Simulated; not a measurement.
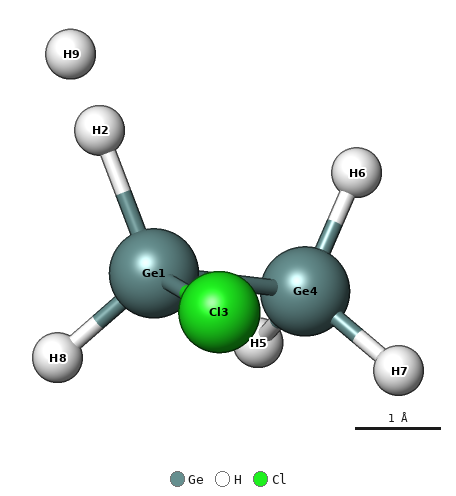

**Figure 1.** The starting structure (ball-and-stick view, seen at a tilt; atoms are numbered from 1 in the order of the input). Sticks mark near contacts. Bond lengths as drawn: Cl–Ge 2.22 Å, Ge–Ge 2.40 Å and Ge–H 1.55 to 1.80 Å.

**Ge2H6Cl: geometry relaxation**

- system: Ge2H6Cl, multiplicity 2
- method: UHF/def2-SVP

The input holds or restrains some coordinates. It belongs to a series of runs on one base structure; here: pulled along the bonds that form and break, towards end A. Figures and captions count atoms from 1; the log counts them from 0 in places.

Output
```
The last accepted step is kept in [file] (removed where the run ends without a failure and the disk answers)
Engine: dft, aarch64-unknown-linux-gnu
Functional definition: HF
  exchange = exact_x
  correlation = 0
1179 factors; integrals over basis functions are off by at most 3.6e-4 eV
mean field evaluation 1: about -125524.3533 eV, gradient 1.2e1 eV
mean field evaluation 2: about -125524.3773 eV, gradient 1.3e1 eV
mean field evaluation 4: about -125525.9057 eV, gradient 2.4e0 eV
mean field evaluation 8: about -125525.9942 eV, gradient 2.1e-1 eV
mean field -125525.99578633 eV, -4612.9952605718 hartree, gradient 3.2e-5 eV, S^2 0.785428; 0 other end points of the search recorded, 0 dependent functions left out
the calculation of the forces begins
reference -125525.99578633 eV, -4612.9952605718 hartree; 44, 43 occupied and 68, 69 virtual orbitals, 1179 factors
relax step   1: F+E_penalty+E_count = -125525.99578633 eV  Δ(F+E_penalty+E_count) = +0.000e0 eV  max|allowed force component| = 1.592e0 eV/Å  E_restraint = 13.08750000 eV  max|allowed force component, restraints' pulls added| = 3.291e1 eV/Å  Δτ_max = 0.0000 Å  (43 SCF iters, accepted)
  distance H 1 - H 8 = 0.9600 Å
  distance Ge 0 - H 1 = 1.8000 Å
these checks for a lower state are left out or cut short: starts, cluster_reference, orbital_swaps, neighbouring_geometries, increment
1179 factors; integrals over basis functions are off by at most 1.8e-3 eV
mean field evaluation 16: about -125526.0040 eV, gradient 2.2e-1 eV
mean field -125526.00417641 eV, -4612.9955689015 hartree, gradient 1.7e-5 eV, S^2 0.764705; 0 other end points of the search recorded, 0 dependent functions left out
the calculation of the forces begins
reference -125526.00417641 eV, -4612.9955689015 hartree; 44, 43 occupied and 68, 69 virtual orbitals, 1179 factors
relax step   2: F+E_penalty+E_count = -125526.00417641 eV  Δ(F+E_penalty+E_count) = -8.390e-3 eV  max|allowed force component| = 9.477e-1 eV/Å  E_restraint = 4.02093831 eV  max|allowed force component, restraints' pulls added| = 1.811e1 eV/Å  Δτ_max = 0.1931 Å  (43 SCF iters, accepted)
  distance H 1 - H 8 = 1.3454 Å
  distance Ge 0 - H 1 = 1.6074 Å
these checks for a lower state are left out or cut short: starts, cluster_reference, orbital_swaps, neighbouring_geometries, increment
1179 factors; integrals over basis functions are off by at most 2.0e-3 eV
mean field -125526.17623751 eV, -4613.0018920304 hartree, gradient 2.1e-5 eV, S^2 0.751994; 0 other end points of the search recorded, 0 dependent functions left out
the calculation of the forces begins
reference -125526.17623751 eV, -4613.0018920304 hartree; 44, 43 occupied and 68, 69 virtual orbitals, 1179 factors
relax step   3: F+E_penalty+E_count = -125526.17623751 eV  Δ(F+E_penalty+E_count) = -1.721e-1 eV  max|allowed force component| = 1.073e0 eV/Å  E_restraint = 0.45407763 eV  max|allowed force component, restraints' pulls added| = 5.164e0 eV/Å  Δτ_max = 0.1949 Å  (38 SCF iters, accepted)
  distance H 1 - H 8 = 1.7041 Å
  distance Ge 0 - H 1 = 1.4727 Å
these checks for a lower state are left out or cut short: starts, cluster_reference, orbital_swaps, neighbouring_geometries, increment
1179 factors; integrals over basis functions are off by at most 1.3e-3 eV
mean field evaluation 32: about -125526.3181 eV, gradient 9.2e-4 eV
mean field -125526.31811263 eV, -4613.0071058449 hartree, gradient 2.3e-5 eV, S^2 0.751320; 0 other end points of the search recorded, 0 dependent functions left out
the calculation of the forces begins
reference -125526.31811263 eV, -4613.0071058449 hartree; 44, 43 occupied and 68, 69 virtual orbitals, 1179 factors
relax step   4: F+E_penalty+E_count = -125526.31811263 eV  Δ(F+E_penalty+E_count) = -1.419e-1 eV  max|allowed force component| = 4.513e-1 eV/Å  E_restraint = 0.00108500 eV  max|allowed force component, restraints' pulls added| = 1.280e-1 eV/Å  Δτ_max = 0.1990 Å  (39 SCF iters, accepted)
  distance H 1 - H 8 = 1.8663 Å
  distance Ge 0 - H 1 = 1.5443 Å
```

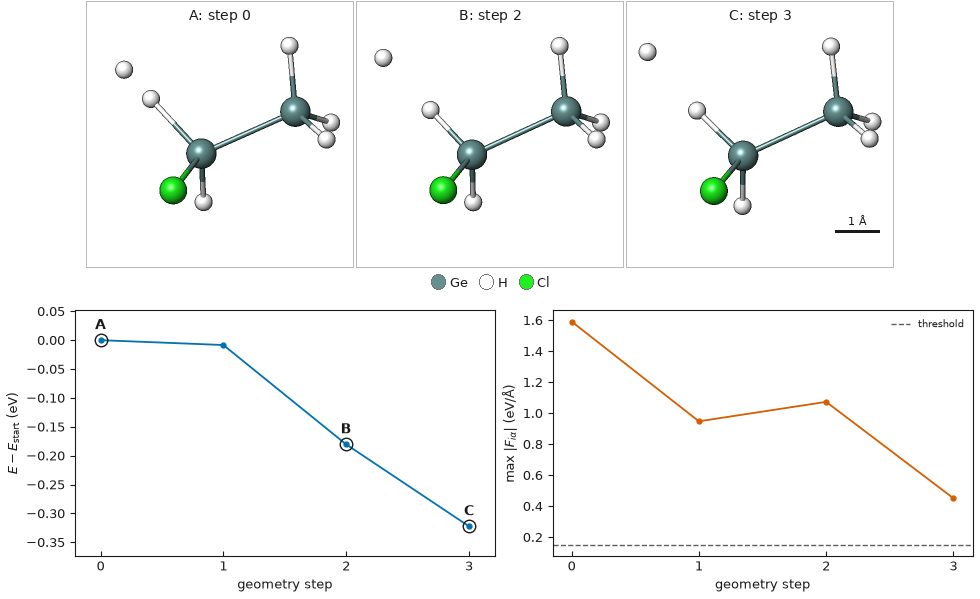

**Figure 2.** Frames of the restrained relaxation (ball-and-stick view, seen at a tilt) above the curves, on which the letters mark them (the first geometry is step 0 here and step 1 in the log).

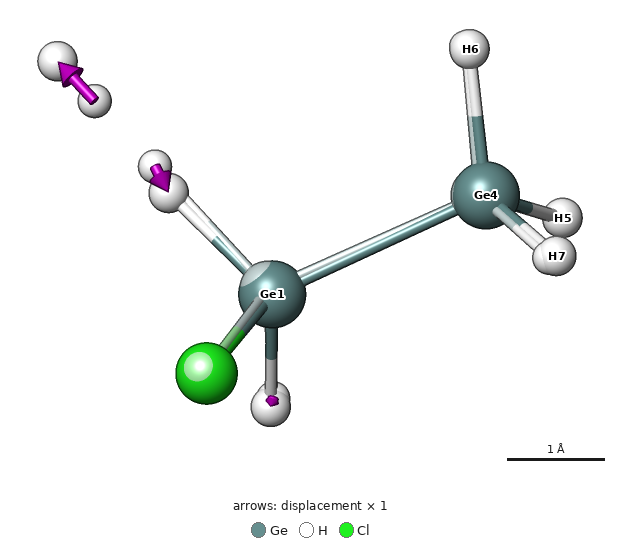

**Figure 3.** Start (faint) and end (solid) with the displacements as pink arrows, at true length (ball-and-stick view, seen at a tilt). The two geometries are laid on each other by the best rigid fit. The energy falls by 0.322 eV in 3 geometry steps. The largest force component goes from 1.6 to 0.45 eV/Å. H9 moves most after the best rigid fit: 0.59 Å. Largest moves by element: H 0.59 Å, Ge 0.08 Å, Cl 0.06 Å. Distances before and after: Ge1–H2 1.800 → 1.544 Å, Ge1–Ge4 2.398 → 2.447 Å, Ge1–Cl3 2.220 → 2.182 Å, Ge1–H8 1.549 → 1.532 Å. Among the angles that change: H2–Ge1–Cl3 109.5° → 104.9°, Ge4–Ge1–H8 109.5° → 113.8°, Cl3–Ge1–H8 109.5° → 106.5°. (Atoms are counted from 1 in the order of the input.)

```
1179 factors; integrals over basis functions are off by at most 1.3e-3 eV
mean field -125526.31811263 eV, -4613.0071058449 hartree, gradient 2.3e-5 eV, S^2 0.751320; 1 other end points of the search recorded, 0 dependent functions left out
the calculation of the forces begins
reference -125526.31811263 eV, -4613.0071058449 hartree; 44, 43 occupied and 68, 69 virtual orbitals, 1179 factors
Total energy: -125526.31811263 eV, -4613.0071058449 hartree
Atom 0 at    -0.028427    -0.020836    -0.058746 Å, force     0.100904    -0.118301     0.287770 eV/Å
Atom 1 at     0.063994    -0.056853     1.482347 Å, force    -0.079662    -0.036090    -0.451273 eV/Å
Atom 2 at     2.042552    -0.025997    -0.746826 Å, force     0.062698     0.017084    -0.071638 eV/Å
Atom 3 at    -1.140955     2.008938    -0.853306 Å, force    -0.077361    -0.001115     0.051754 eV/Å
Atom 4 at    -2.600241     1.646222    -1.153799 Å, force    -0.039803     0.055297    -0.047688 eV/Å
Atom 5 at    -1.113749     3.064632     0.258538 Å, force     0.027306     0.016028    -0.030231 eV/Å
Atom 6 at    -0.451997     2.541271    -2.107954 Å, force    -0.003936     0.013005    -0.046295 eV/Å
Atom 7 at    -0.662535    -1.315956    -0.576740 Å, force     0.011906     0.048053    -0.009117 eV/Å
Atom 8 at     0.001659    -0.005121     3.346885 Å, force    -0.002050     0.006039     0.316718 eV/Å
Dipole moment:    -0.476304     0.092313     0.075710 e Å
```

Trajectory as extended XYZ (Å, eV, eV/Å), 4 frames, from step=1 to step=4
```
9
Properties=species:S:1:pos:R:3:forces:R:3 step=1 energy=-125525.99579
Ge    0.0000    0.0000    0.0000    0.3766  -0.6451  -0.6426
H     0.0000    0.0000    1.8000    0.1007  -0.0555   1.5915
Cl    2.0935    0.0000   -0.7393   -0.5269  -0.0679   0.1763
Ge   -1.1304    1.9584   -0.7992   -0.3020   0.9434  -0.4075
H    -2.6003    1.6043   -1.1405    0.2615   0.0595   0.1062
H    -1.1048    3.0541    0.2968   -0.0326  -0.1949  -0.2323
H    -0.4177    2.4843   -2.0712   -0.1840  -0.0855   0.2605
H    -0.7300   -1.2648   -0.5162    0.3308   0.0476   0.0723
H     0.0000    0.0000    2.7600   -0.0240  -0.0016  -0.9246
9
Properties=species:S:1:pos:R:3:forces:R:3 step=2 energy=-125526.00418
Ge    0.0033   -0.0071    0.0003    0.0643  -0.3034   0.3431
H     0.0018   -0.0011    1.6076    0.2035  -0.1297  -0.9477
Cl    2.0868   -0.0014   -0.7371   -0.4805  -0.0790   0.2288
Ge   -1.1339    1.9697   -0.8041   -0.1166   0.5099  -0.2613
H    -2.5973    1.6053   -1.1391    0.1721   0.0718   0.0645
H    -1.1054    3.0525    0.2942   -0.0365  -0.0885  -0.1564
H    -0.4198    2.4840   -2.0690   -0.1422  -0.0121   0.1305
H    -0.7249   -1.2656   -0.5155    0.3399   0.0282   0.0661
H    -0.0004    0.0000    2.9531   -0.0039   0.0027   0.5323
9
Properties=species:S:1:pos:R:3:forces:R:3 step=3 energy=-125526.17624
Ge   -0.0011   -0.0085   -0.0287   -0.0223  -0.1386  -1.0732
H     0.0109   -0.0071    1.4439    0.2171  -0.1144   0.9492
Cl    2.0774   -0.0036   -0.7318   -0.2473  -0.0704   0.0793
Ge   -1.1352    1.9776   -0.8094   -0.1103   0.3276  -0.2590
H    -2.5944    1.6075   -1.1383    0.0919   0.0929   0.0332
H    -1.1064    3.0521    0.2912   -0.0228  -0.0415  -0.1012
H    -0.4226    2.4853   -2.0685   -0.1039   0.0744   0.0127
H    -0.7171   -1.2677   -0.5160    0.1987  -0.1325  -0.1288
H    -0.0013    0.0007    3.1480   -0.0010   0.0025   0.4877
9
Properties=species:S:1:pos:R:3:forces:R:3 step=4 energy=-125526.31811
Ge   -0.0284   -0.0208   -0.0587    0.1009  -0.1183   0.2878
H     0.0640   -0.0569    1.4823   -0.0797  -0.0361  -0.4513
Cl    2.0426   -0.0260   -0.7468    0.0627   0.0171  -0.0716
Ge   -1.1410    2.0089   -0.8533   -0.0774  -0.0011   0.0518
H    -2.6002    1.6462   -1.1538   -0.0398   0.0553  -0.0477
H    -1.1137    3.0646    0.2585    0.0273   0.0160  -0.0302
H    -0.4520    2.5413   -2.1080   -0.0039   0.0130  -0.0463
H    -0.6625   -1.3160   -0.5767    0.0119   0.0481  -0.0091
H     0.0017   -0.0051    3.3469   -0.0021   0.0060   0.3167
```

The run was set up as follows.

Input
```yaml
crystal:
  periodic: [false, false, false]
  atoms:
    - { symbol: Ge, position_ang: [0.0, 0.0, 0.0] }
    - { symbol: H, position_ang: [0.0, 0.0, 1.8] }
    - { symbol: Cl, position_ang: [2.0935, 0.0, -0.7393] }
    - { symbol: Ge, position_ang: [-1.1304, 1.9584, -0.7992] }
    - { symbol: H, position_ang: [-2.6003, 1.6043, -1.1405] }
    - { symbol: H, position_ang: [-1.1048, 3.0541, 0.2968] }
    - { symbol: H, position_ang: [-0.4177, 2.4843, -2.0712] }
    - { symbol: H, position_ang: [-0.73, -1.2648, -0.5162] }
    - { symbol: H, position_ang: [0.0, 0.0, 2.76] }
magnetization:
  spin_polarized: true
  initial_magnetization: 1
basis:
  gaussian: { orbitals: def2-SVP }
hamiltonian:
  xc: hf
relax:
  f_tol: 0.15
  max_steps: 25
  restrain:
    - { distance: [1, 8], at: 1.86, k: 30.0 }
    - { distance: [0, 1], at: 1.55, k: 30.0 }
```

Command:
```bash
dft run input.yaml --threads 4 --pin off --max-ram 5120MiB --backend cpu --events-out ev --progress --plain --runs-dir out
```

Summary

- outcome: converged under the restraints of the input
- total energy: −125526.3181 eV
- mean-field energy: −125526.3181 eV
- ⟨S²⟩: 0.751
- largest force (length of the vector) at the end, held atoms and coordinates included: 0.460 eV/Å
- hardware: 4 threads of Arm Neoverse V2, 24 GiB of memory available, shared host
- wall time: 7.2 s (CPU time 25 s)
- peak memory: 0.39 GiB
